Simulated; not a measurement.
# hBN bilayer (AA') in a perpendicular field, part 2 of 3

Aim: how the hBN bilayer (AA') screens a field along its normal, and what the field does to its bands. A positive field points along +c.

Plane-wave DFT, PBE-D3(BJ), built-in PAW.

So far. Step 2 (Relaxing the slab): The lattice constant a goes from 2.512 to 2.508 Å.

**3. Atoms held, field 0, start network**

A sawtooth potential applies the field, turning back in the middle of the vacuum. With the dipole correction the typed value is the field outside the slab. The induced dipole is small, so the SCF threshold is tight.

The cell differs from the one that the last finished run ended in (c 37.400 → 21.348 Å).

Input file input.yaml:

```yaml
crystal:
  lattice:
    - [2.5078642818, 0.0, 0.0]
    - [-1.2539321409, 2.1718741773, 0.0]
    - [0.0, 0.0, 21.3479591703]
  atoms:
    - { symbol: "N", position: [0.6666666667, 0.3333333333, 0.4215859665] }
    - { symbol: B, position: [0.3333333333, 0.6666666667, 0.421655346] }
    - { symbol: "N", position: [0.3333333333, 0.6666666667, 0.5784140335] }
    - { symbol: B, position: [0.6666666667, 0.3333333333, 0.578344654] }
kpoints:
  mp_grid: { grid: [24, 24, 1] }
  band_path:
    path: [[0, 0, 0], [0.5, 0, 0], [0.33333333, 0.33333333, 0], [0, 0, 0]]
    npoints: 16
hamiltonian:
  xc: pbe
  dispersion: d3bj
scf:
  occupations: { method: fermi_dirac, width: 0.02585 }
  convergence: { dr2_threshold: 1.0e-10 }
efield:
  axis: 3
  dipole_correction: true
  ramp_position: 0.97
  ramp_width: 0.06
  amplitude: 0
output:
  dos: { projected: true, e_range: [-6, 5] }
  write_potential: true
  write_density: true
  volumetric_format: npy
  elf: true
```

Launch:

```sh
$ dft run input.yaml --threads 2 --pin off --max-ram 4096MiB --backend cpu --events-out ev --progress --plain --runs-dir out
```

Numbers of over 12 decimals in the logs are rounded to 6 here.

The program printed:

```text
[...]
Crystal: 4 atoms, lattice volume = 116.277 Å³
Basis set: ecut = 420 eV, 2285 PW (Γ)
Bands: 12, of which v1, the nominal top of the filled ones, is band 8 counted from 1 (7 counted from 0)
Symmetry: 6 space group operations
k-points: 61 of 576 (time reversal used)
[...]
SCF iter   1: F=—  HF=-1085.254665 eV  |F-HF|=—  |Δ(HF+E_count)|=         —  Δρ=1.57e-3  dr2=2.33e-3  ethr=1.77e-3  p=0.000 e·Å  D=2.35e-14 V/Å  ΔV_dip=-0.00 eV  dr2_dipole=3.48e-10  V_vac-E_F(+/−)=3.35/3.35 eV  ⟨swp⟩=6.9  Hψ=5326  notcnv=0
efield: sawtooth ramp at fractional position 0.9700 (set: `efield.ramp_position`, or a place that a band, a saddle search or an elastic batch's reference lends), width 0.0600; the density the first Hamiltonian is built on has a dipole p = 0.000 e·Å; the dipole correction subtracts the counter field D = 2.35e-14 V/Å, which shifts the + side's vacuum level by -0.00 eV against the − side's; the planar-averaged density in the ramp window peaks in size at 3.1e-5 e/Å³
[...]
SCF iter   2: F=—  HF=-1085.256388 eV  |F-HF|=—  |Δ(HF+E_count)|=   1.72e-3  Δρ=7.92e-4  dr2=6.08e-4  ethr=1.46e-5  p=-0.000 e·Å  D=-1.65e-5 V/Å  ΔV_dip=0.00 eV  dr2_dipole=9.26e-10  V_vac-E_F(+/−)=3.54/3.54 eV  ⟨swp⟩=2.6  Hψ=1922  notcnv=0
[...]
SCF iter   9: F=-1085.256728 eV  HF=-1085.256728 eV  |F-HF|=1.09e-10  |Δ(HF+E_count)|=  1.79e-10  Δρ=9.14e-8  dr2=5.25e-12  ethr=1.00e-12  p=0.000 e·Å  D=2.66e-7 V/Å  ΔV_dip=-0.00 eV  dr2_dipole=2.07e-13  V_vac-E_F(+/−)=3.59/3.59 eV  ⟨swp⟩=1.0  Hψ=1997  notcnv=0
SCF 1 converged in 9 iterations: F = -1085.256728 eV  dr2 = 5.25e-12
[...]
NSCF: frozen V_eff on 49 k-points
efield: sawtooth ramp at fractional position 0.9700 (kept from the solve that this one continues, or follows in the run), width 0.0600; the density the first Hamiltonian is built on has a dipole p = 0.000 e·Å; the dipole correction subtracts the counter field D = 2.66e-7 V/Å, which shifts the + side's vacuum level by -0.00 eV against the − side's; the planar-averaged density in the ramp window peaks in size at 2.7e-7 e/Å³
[...]
SCF converged after 9 iterations
Free energy (F): -1085.256728 eV
[...]
Internal energy: -1085.256728 eV  (E = F + TS)
E sigma→0 (E₀):  -1085.256728 eV
Fermi energy:    -0.302610 eV
Dipole field:    D = -0.000001 V/Å  (p = -0.000000 e·Å, saw-weighted, corrected)
Work function:   Φ+ = 3.5931 eV   Φ− = 3.5932 eV
Levels:          The Fermi level and band energies are counted from a zero that moves with the ramp; work functions are not
[...]
--- Band table (eV; the first three rows and the last of 61) ---
  k-point 0: bands = [... 4 lower, -3.8972, -3.8972, -3.8807, -3.8807, 2.2540, 2.7469, 3.3962, 4.3491]
  k-point 1: bands = [... 4 lower, -4.0414, -4.0256, -3.9646, -3.9471, 2.3129, 2.8009, 3.4522, 4.4036]
  k-point 2: bands = [... 4 lower, -4.4540, -4.4396, -4.1555, -4.1366, 2.4860, 2.9618, 3.6195, 4.5660]
  k-point 60: bands = [... 4 lower, -9.7081, -9.7081, -2.5763, -2.5763, 2.1501, 2.1501, 8.8936, 10.6905]
```

Elapsed: 16 s, on 2 threads of Arm Neoverse N1, shared host; peak memory 0.42 GiB; 30 s of CPU time.

Reading the cycles: dr2 is the Hartree energy of the density residual (eV), the measure of convergence; HF is the Harris–Foulkes estimate of the energy, which meets the free energy F at convergence.

Numbers from this step:

```yaml
gap_on_the_k_mesh: 4.494 eV
dipole_along_the_normal: -3.45e-7 e·Å
gap_along_the_path: 4.481 eV
smallest_direct_gap_along_the_path: 4.676 eV
ionisation_energy_upper_face: 5.841 eV
electron_affinity_upper_face: 1.360 eV
gap_the_smaller_of_path_and_mesh: 4.481 eV
```

Running mean over a fixed 2.5 Å (it still follows the layers) of the planar mean; the ramp of the sawtooth is left out. Electron's electrostatic potential energy less the Fermi level against z:

```
z (Å)  electron's electrostatic potential energy less the Fermi level (eV)
    3                                                                 3.59
    4                                                                 3.59
    5                                                                 3.59
    6                                                                 3.57
    7                                                                 2.97
    8                                                                -5.27
    9                                                                -8.30
   10                                                                -5.47
   11                                                                -2.11
   12                                                                -8.16
   13                                                                -7.49
   14                                                                 1.45
   15                                                                 3.53
   16                                                                 3.59
   17                                                                 3.59
   18                                                                 3.59
```

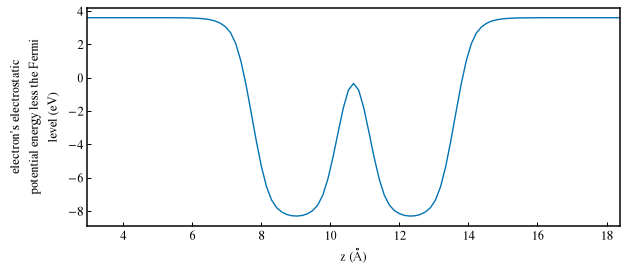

Electron's electrostatic potential energy less the Fermi level, plotted against z.

The density of states has structure finer than the step of the table below, so its rows give means over 0.5 eV, whole bins alone (the curve runs from -6 to 4.23 eV). Peaks (eV: height): -5.83: 2.42, -5.50: 2.31, -5.17: 2.27, 2.44: 4.13, 2.93: 2.52.

The density of states by energy, zero at the Fermi level of the run, which the smearing sets inside the gap; means over each step:

```
energy (eV)  density of states (states/eV a cell)
       -5.5                                  1.60
       -5.0                                  1.60
       -4.5                                  1.44
       -4.0                                  1.45
       -3.5                                  1.28
       -3.0                                  1.18
       -2.5                                 0.736
       -2.0                                     0
       -1.5                                     0
       -1.0                                     0
       -0.5                                     0
        0.0                                     0
        0.5                                     0
        1.0                                     0
        1.5                                     0
        2.0                               0.00458
        2.5                                  1.23
        3.0                                  1.63
        3.5                                  1.31
```

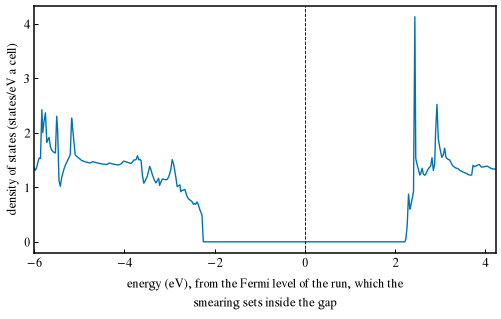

Density of states, plotted against energy.

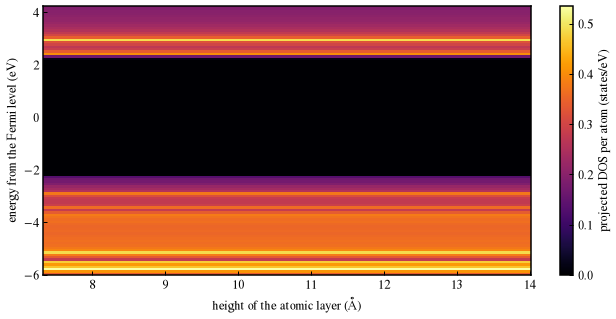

Projected DOS per atom over height of the atomic layer and energy from the Fermi level. Layers: BN BN from below.

The electronic bands at the labelled points (eV, zero at the Fermi level of the run, which the smearing sets inside the gap):

| point | band 5 | band 6 | band 7 | band 8 | band 9 | band 10 | band 11 | band 12 |
| --- | --- | --- | --- | --- | --- | --- | --- | --- |
| Γ | -3.59 | -3.59 | -3.58 | -3.58 | 2.56 | 3.05 | 3.70 | 4.65 |
| M | -6.39 | -6.36 | -3.41 | -2.92 | 2.23 | 2.89 | 7.38 | 7.61 |
| K | -9.41 | -9.41 | -2.27 | -2.27 | 2.45 | 2.45 | 9.20 | 10.99 |
| Γ | -3.59 | -3.59 | -3.58 | -3.58 | 2.56 | 3.05 | 3.70 | 4.65 |

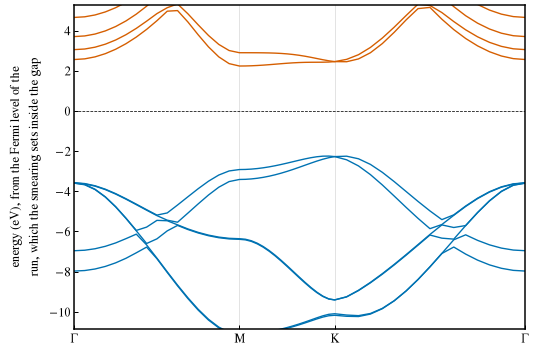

Electronic bands along the path; lines of filled and empty bands in two colours.

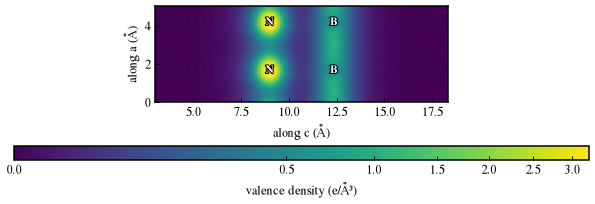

Valence density in the ca plane at fractional y = 0.333, with atoms of N and B within 0.2 Å of it. It is the smooth field of the valence electrons, not physical close to the nuclei. The colour scale is stretched toward low values. The far vacuum is left out of the map.

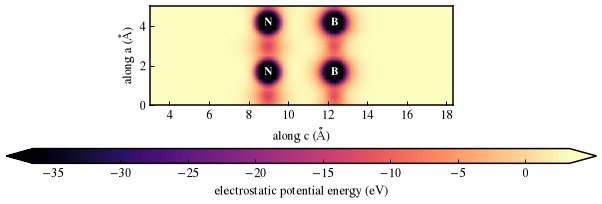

Electrostatic potential energy in the ca plane at fractional y = 0.333, with atoms of N and B within 0.2 Å of it. With pseudopotentials it is smooth inside the atoms' cores, unlike the true potential. The far vacuum is left out of the map.

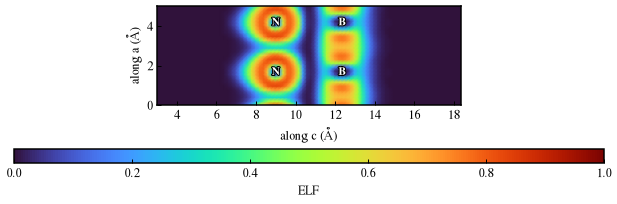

ELF in the ca plane at fractional y = 0.333, with atoms of N and B within 0.2 Å of it. It is the smooth field of the valence electrons, not physical close to the nuclei. The far vacuum is left out of the map.

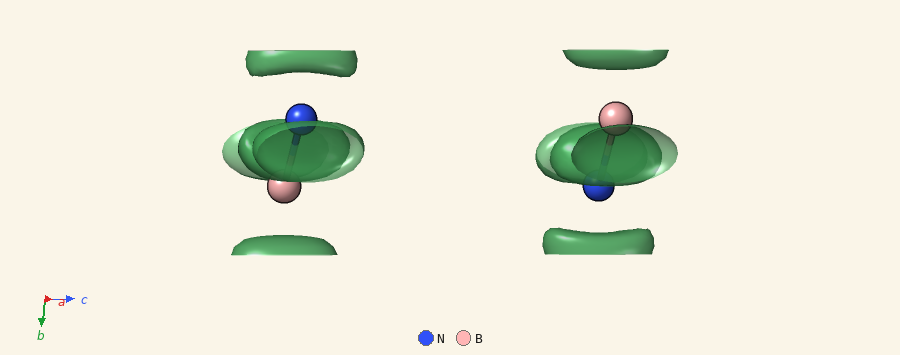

Surface of ELF = 0.84.

The gap is 4.48 eV, with the valence edge 5.84 eV and the conduction edge 1.36 eV under the upper vacuum level.

**4. Atoms held, field 0.05 V/Å**

Edit input.yaml of step 3 so:

```diff
@@ -26,5 +26,4 @@
   ramp_width: 0.06
-  amplitude: 0
+  amplitude: 0.05
 output:
-  dos: { projected: true, e_range: [-6, 5] }
   write_potential: true
@@ -32,2 +31 @@
   volumetric_format: npy
-  elf: true
```

The program printed:

```text
[...]
Crystal: 4 atoms, lattice volume = 116.277 Å³
Basis set: ecut = 420 eV, 2285 PW (Γ)
Bands: 12, of which v1, the nominal top of the filled ones, is band 8 counted from 1 (7 counted from 0)
Symmetry: 6 space group operations
k-points: 61 of 576 (time reversal used)
[...]
--- Band table (eV; the first three rows and the last of 61) ---
  k-point 0: bands = [... 4 lower, -3.9218, -3.9218, -3.8563, -3.8563, 2.2296, 2.7596, 3.3476, 4.3950]
  k-point 1: bands = [... 4 lower, -4.0662, -4.0009, -3.9888, -3.9230, 2.2882, 2.8140, 3.4035, 4.4496]
  k-point 2: bands = [... 4 lower, -4.4794, -4.4144, -4.1791, -4.1130, 2.4605, 2.9759, 3.5703, 4.6121]
  k-point 60: bands = [... 4 lower, -9.7399, -9.6765, -2.6078, -2.5449, 2.1183, 2.1818, 8.8928, 10.6888]
[key lines of the parts left out:]
SCF converged after 11 iterations
Free energy (F): -1085.256884 eV
Fermi energy:    -0.299950 eV
Dipole field:    D = 0.009746 V/Å  (p = 0.006262 e·Å, saw-weighted, corrected)
```

Run time: 17 s. Hardware: 2 threads; peak memory 0.4 GiB.

The dipole is 0.00626 e·Å, and the gap 4.469 eV.

**5. Atoms held, field -0.05 V/Å**

Edit input.yaml of step 4 so:

```diff
@@ -26,3 +26,3 @@
   ramp_width: 0.06
-  amplitude: 0.05
+  amplitude: -0.05
 output:
```

The program printed:

```text
[...]
Crystal: 4 atoms, lattice volume = 116.277 Å³
Basis set: ecut = 420 eV, 2285 PW (Γ)
Bands: 12, of which v1, the nominal top of the filled ones, is band 8 counted from 1 (7 counted from 0)
Symmetry: 6 space group operations
k-points: 61 of 576 (time reversal used)
[...]
--- Band table (eV; the first three rows and the last of 61) ---
  k-point 0: bands = [... 4 lower, -3.9218, -3.9218, -3.8563, -3.8563, 2.2296, 2.7596, 3.3476, 4.3950]
  k-point 1: bands = [... 4 lower, -4.0662, -4.0009, -3.9888, -3.9230, 2.2882, 2.8140, 3.4035, 4.4496]
  k-point 2: bands = [... 4 lower, -4.4794, -4.4144, -4.1791, -4.1130, 2.4605, 2.9759, 3.5703, 4.6121]
  k-point 60: bands = [... 4 lower, -9.7399, -9.6765, -2.6078, -2.5449, 2.1183, 2.1818, 8.8928, 10.6888]
[key lines of the parts left out:]
SCF converged after 11 iterations
Free energy (F): -1085.256884 eV
Fermi energy:    -0.299949 eV
Dipole field:    D = -0.009745 V/Å  (p = -0.006262 e·Å, saw-weighted, corrected)
```

Wall time 17 s (2 threads); peak memory 0.4 GiB; 33 s of CPU time.

The dipole is -0.00626 e·Å, and the gap 4.469 eV.

**6. Single point, field 0.1 V/Å**

Edit input.yaml of step 5 so:

```diff
@@ -24,5 +24,5 @@
   dipole_correction: true
-  ramp_position: 0.97
-  ramp_width: 0.06
-  amplitude: -0.05
+  ramp_position: 0.9315
+  ramp_width: 0.1369
+  amplitude: 0.1
 output:
```

The program printed:

```text
[...]
Crystal: 4 atoms, lattice volume = 116.277 Å³
Basis set: ecut = 420 eV, 2285 PW (Γ)
Bands: 12, of which v1, the nominal top of the filled ones, is band 8 counted from 1 (7 counted from 0)
Symmetry: 6 space group operations
k-points: 61 of 576 (time reversal used)
[...]
--- Band table (eV; the first three rows and the last of 61) ---
  k-point 0: bands = [... 4 lower, -3.9530, -3.9530, -3.8253, -3.8253, 2.1641, 2.7888, 3.2593, 4.4688]
  k-point 1: bands = [... 4 lower, -4.0975, -4.0200, -3.9698, -3.8921, 2.2221, 2.8442, 3.3147, 4.5234]
  k-point 2: bands = [... 4 lower, -4.5108, -4.3833, -4.2103, -4.0821, 2.3930, 3.0084, 3.4803, 4.6862]
  k-point 60: bands = [... 4 lower, -9.7717, -9.6449, -2.6393, -2.5136, 2.0865, 2.2134, 8.8908, 10.6836]
[key lines of the parts left out:]
SCF converged after 12 iterations
Free energy (F): -1085.257354 eV
Fermi energy:    -0.293366 eV
Dipole field:    D = 0.019491 V/Å  (p = 0.012525 e·Å, saw-weighted, corrected)
```

Wall time 18 s (2 threads); peak memory 0.41 GiB.

The dipole is 0.0125 e·Å, and the gap 4.438 eV.

**7. Atoms held, field -0.1 V/Å**

Edit input.yaml of step 6 so:

```diff
@@ -26,3 +26,3 @@
   ramp_width: 0.1369
-  amplitude: 0.1
+  amplitude: -0.1
 output:
```

The program printed:

```text
[...]
Crystal: 4 atoms, lattice volume = 116.277 Å³
Basis set: ecut = 420 eV, 2285 PW (Γ)
Bands: 12, of which v1, the nominal top of the filled ones, is band 8 counted from 1 (7 counted from 0)
Symmetry: 6 space group operations
k-points: 61 of 576 (time reversal used)
[...]
--- Band table (eV; the first three rows and the last of 61) ---
  k-point 0: bands = [... 4 lower, -3.9532, -3.9532, -3.8254, -3.8254, 2.1640, 2.7886, 3.2595, 4.4689]
  k-point 1: bands = [... 4 lower, -4.0977, -4.0201, -3.9700, -3.8922, 2.2220, 2.8440, 3.3149, 4.5235]
  k-point 2: bands = [... 4 lower, -4.5109, -4.3834, -4.2104, -4.0823, 2.3929, 3.0083, 3.4805, 4.6863]
  k-point 60: bands = [... 4 lower, -9.7719, -9.6451, -2.6395, -2.5137, 2.0863, 2.2132, 8.8906, 10.6834]
[key lines of the parts left out:]
SCF converged after 12 iterations
Free energy (F): -1085.257354 eV
Fermi energy:    -0.293538 eV
Dipole field:    D = -0.019491 V/Å  (p = -0.012525 e·Å, saw-weighted, corrected)
```

Wall time 17 s (2 threads); peak memory 0.4 GiB; 34 s of CPU time.

The dipole is -0.0125 e·Å, and the gap 4.438 eV.

**8. Single point, field 0.2 V/Å**

Edit input.yaml of step 7 so:

```diff
@@ -26,3 +26,3 @@
   ramp_width: 0.1369
-  amplitude: -0.1
+  amplitude: 0.2
 output:
```

The program printed:

```text
[...]
Crystal: 4 atoms, lattice volume = 116.277 Å³
Basis set: ecut = 420 eV, 2285 PW (Γ)
Bands: 12, of which v1, the nominal top of the filled ones, is band 8 counted from 1 (7 counted from 0)
Symmetry: 6 space group operations
k-points: 61 of 576 (time reversal used)
[...]
--- Band table (eV; the first three rows and the last of 61) ---
  k-point 0: bands = [... 4 lower, -4.0168, -4.0168, -3.7629, -3.7629, 1.9514, 2.7532, 3.0894, 4.4667]
  k-point 1: bands = [... 4 lower, -4.1613, -4.0837, -3.9075, -3.8298, 2.0082, 2.8108, 3.1438, 4.5217]
  k-point 2: bands = [... 4 lower, -4.5746, -4.3209, -4.2740, -4.0199, 2.1766, 2.9811, 3.3056, 4.6838]
  k-point 60: bands = [... 4 lower, -9.8358, -9.5823, -2.7030, -2.4515, 2.0224, 2.2761, 8.8821, 10.6628]
[key lines of the parts left out:]
SCF converged after 12 iterations
Free energy (F): -1085.259233 eV
Fermi energy:    -0.278167 eV
Dipole field:    D = 0.038988 V/Å  (p = 0.025053 e·Å, saw-weighted, corrected)
```

Elapsed: 17 s, on 2 threads; peak memory 0.4 GiB; 33 s of CPU time.

The dipole is 0.0251 e·Å, and the gap 4.357 eV.

**9. Atoms held, field -0.2 V/Å**

Edit input.yaml of step 8 so:

```diff
@@ -26,3 +26,3 @@
   ramp_width: 0.1369
-  amplitude: 0.2
+  amplitude: -0.2
 output:
```

The program printed:

```text
[...]
Crystal: 4 atoms, lattice volume = 116.277 Å³
Basis set: ecut = 420 eV, 2285 PW (Γ)
Bands: 12, of which v1, the nominal top of the filled ones, is band 8 counted from 1 (7 counted from 0)
Symmetry: 6 space group operations
k-points: 61 of 576 (time reversal used)
[...]
--- Band table (eV; the first three rows and the last of 61) ---
  k-point 0: bands = [... 4 lower, -4.0172, -4.0172, -3.7633, -3.7633, 1.9511, 2.7532, 3.0894, 4.4671]
  k-point 1: bands = [... 4 lower, -4.1617, -4.0841, -3.9079, -3.8301, 2.0079, 2.8108, 3.1438, 4.5220]
  k-point 2: bands = [... 4 lower, -4.5749, -4.3213, -4.2743, -4.0203, 2.1763, 2.9811, 3.3057, 4.6841]
  k-point 60: bands = [... 4 lower, -9.8361, -9.5826, -2.7033, -2.4518, 2.0220, 2.2757, 8.8818, 10.6625]
[key lines of the parts left out:]
SCF converged after 12 iterations
Free energy (F): -1085.259233 eV
Fermi energy:    -0.278510 eV
Dipole field:    D = -0.038988 V/Å  (p = -0.025053 e·Å, saw-weighted, corrected)
```

Wall time 17 s (2 threads); peak memory 0.4 GiB.

The dipole is -0.0251 e·Å, and the gap 4.357 eV.

**10. Single point, field 0.3 V/Å**

Edit input.yaml of step 9 so:

```diff
@@ -24,5 +24,5 @@
   dipole_correction: true
-  ramp_position: 0.9315
-  ramp_width: 0.1369
-  amplitude: -0.2
+  ramp_position: 0.9282
+  ramp_width: 0.1436
+  amplitude: 0.3
 output:
```

The program printed:

```text
[...]
Crystal: 4 atoms, lattice volume = 116.277 Å³
Basis set: ecut = 420 eV, 2285 PW (Γ)
Bands: 12, of which v1, the nominal top of the filled ones, is band 8 counted from 1 (7 counted from 0)
Symmetry: 6 space group operations
k-points: 61 of 576 (time reversal used)
[...]
--- Band table (eV; the first three rows and the last of 61) ---
  k-point 0: bands = [... 4 lower, -4.0815, -4.0815, -3.7013, -3.7013, 1.6642, 2.4777, 3.1395, 4.3476]
  k-point 1: bands = [... 4 lower, -4.2261, -4.1484, -3.8459, -3.7682, 1.7203, 2.5349, 3.1953, 4.4025]
  k-point 2: bands = [... 4 lower, -4.6393, -4.3387, -4.2593, -3.9583, 1.8872, 2.7043, 3.3601, 4.5649]
  k-point 60: bands = [... 4 lower, -9.9006, -9.5205, -2.7674, -2.3903, 1.9575, 2.3379, 8.8674, 10.5911]
[key lines of the parts left out:]
SCF converged after 12 iterations
Free energy (F): -1085.262365 eV
Fermi energy:    -0.354816 eV
Dipole field:    D = 0.058497 V/Å  (p = 0.037589 e·Å, saw-weighted, corrected)
```

It took 18 s on 2 threads; peak memory 0.4 GiB; 35 s of CPU time.

The dipole is 0.0376 e·Å, and the gap 4.054 eV.

**11. Atoms held, field -0.3 V/Å**

Edit input.yaml of step 10 so:

```diff
@@ -26,3 +26,3 @@
   ramp_width: 0.1436
-  amplitude: 0.3
+  amplitude: -0.3
 output:
```

The program printed:

```text
[...]
Crystal: 4 atoms, lattice volume = 116.277 Å³
Basis set: ecut = 420 eV, 2285 PW (Γ)
Bands: 12, of which v1, the nominal top of the filled ones, is band 8 counted from 1 (7 counted from 0)
Symmetry: 6 space group operations
k-points: 61 of 576 (time reversal used)
[...]
--- Band table (eV; the first three rows and the last of 61) ---
  k-point 0: bands = [... 4 lower, -4.0815, -4.0815, -3.7013, -3.7013, 1.6642, 2.4777, 3.1395, 4.3476]
  k-point 1: bands = [... 4 lower, -4.2261, -4.1484, -3.8459, -3.7682, 1.7203, 2.5349, 3.1953, 4.4025]
  k-point 2: bands = [... 4 lower, -4.6393, -4.3387, -4.2593, -3.9583, 1.8872, 2.7043, 3.3601, 4.5649]
  k-point 60: bands = [... 4 lower, -9.9006, -9.5205, -2.7674, -2.3903, 1.9575, 2.3379, 8.8674, 10.5911]
[key lines of the parts left out:]
SCF converged after 12 iterations
Free energy (F): -1085.262365 eV
Fermi energy:    -0.354816 eV
Dipole field:    D = -0.058497 V/Å  (p = -0.037589 e·Å, saw-weighted, corrected)
```

Wall time 18 s (2 threads); peak memory 0.4 GiB; 35 s of CPU time.

The dipole is -0.0376 e·Å, and the gap 4.054 eV.

(Continued in part 3 of 3.)

[Logs are printed without paths, hosts, clocks, repeated set-up lines and the standing remarks that a program may print on its own settings, such as how far it seeks lower states.]

[Hosts, paths, dates, database ids (printed as entryN), source tags and the programs' standing remarks are cut or masked in the printed files.]

[Maps of the electrostatic potential energy from the program leave out the sawtooth potential of an applied field or a dipole correction, so their vacuum need not be flat; planar profiles and work functions include it.]
